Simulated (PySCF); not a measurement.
C$_{6}$H$_{3}$BF$_{2}$S (SMILES FB(F)[C+]=[C]c1cccs1) (charge +1, doublet)

```tsv
atom	x (Å)	y (Å)	z (Å)
F	4.3960	-1.1014	-0.7310
B	3.7492	0.0148	-0.5791
F	4.4098	1.1332	-0.5786
C	2.2166	0.0127	-0.4076
C	1.0012	0.0115	-0.2568
C	-0.3600	0.0109	-0.1024
C	-1.1003	-0.0798	1.0797
C	-2.4609	-0.0478	0.8493
C	-2.7803	0.0676	-0.5168
S	-1.4469	0.1387	-1.5249
H	-0.6388	-0.1649	2.0484
H	-3.2111	-0.1048	1.6198
H	-3.7789	0.1100	-0.9175
```

Geometry: GFN2-xTB.

The calculation used UKS B3LYP, pcH-1 on B C F H S, non-relativistic, mean-field spin-orbit, GIAO in PySCF.

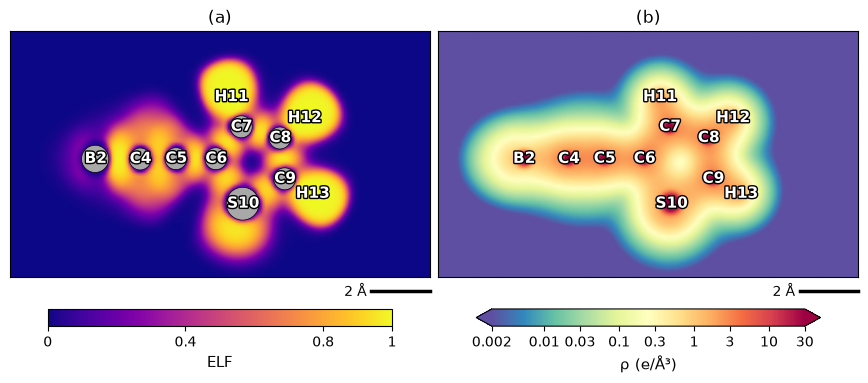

Figure 1. (a) electron localisation function; (b) electron density on the plane of atoms C9, C8 and H12. Grey discs cover the atomic cores in the ELF map.

Question: What does the map show?

Answer:
- The section cuts through B, C, S and H sites.
- C–C (1.22 Å): ρ is about 2.7 e/Å³ halfway; the ELF peaks at about 0.85 between the atoms: a multiple bond.
- C–B (1.54 Å): the density is about 1.4 e/Å³ at the midpoint; the ELF peaks at about 1 between the atoms: a covalent bond.
- C–S (1.67 Å): the density is about 1.6 e/Å³ at the midpoint; the ELF peaks at about 0.90 between the atoms (localised, covalent bonding).
- C–H (1.08 Å): ρ is about 2.1 e/Å³ halfway; the ELF climbs to about 1 towards the hydrogen, as it does in any bond to H (a covalent bond by its length).
- C–C (1.37 Å): ρ at the midpoint is about 2.1 e/Å³; the ELF peaks at about 0.95 between the atoms (a covalent bond).
- The ELF also peaks beside S10, away from the bonds: non-bonding electrons, paired or unpaired.

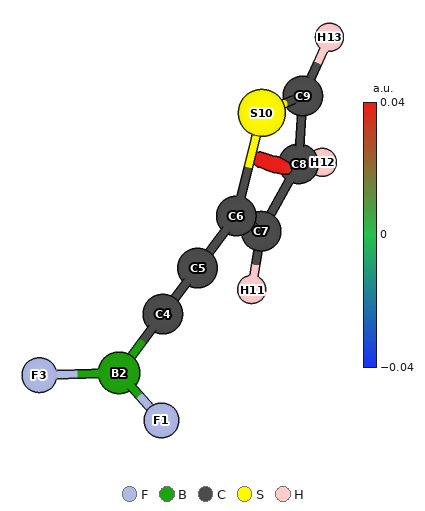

Figure 2. Non-covalent interaction (NCI) plot: the surface where the reduced density gradient is 0.4, for densities under 0.05 a.u., coloured by sign(λ₂)ρ; seen at an oblique angle.

Question: Which non-covalent interactions does the plot reveal?

Answer: Inside the ring or cage of C6, C7, C8, C9 and S10: steric crowding (red).

The PySCF run behind this (13 atoms in its input) took 99 s of wall time on one thread of Arm Neoverse V2, with a peak memory of 1 GiB. The host was shared with other jobs, which can slow a run.
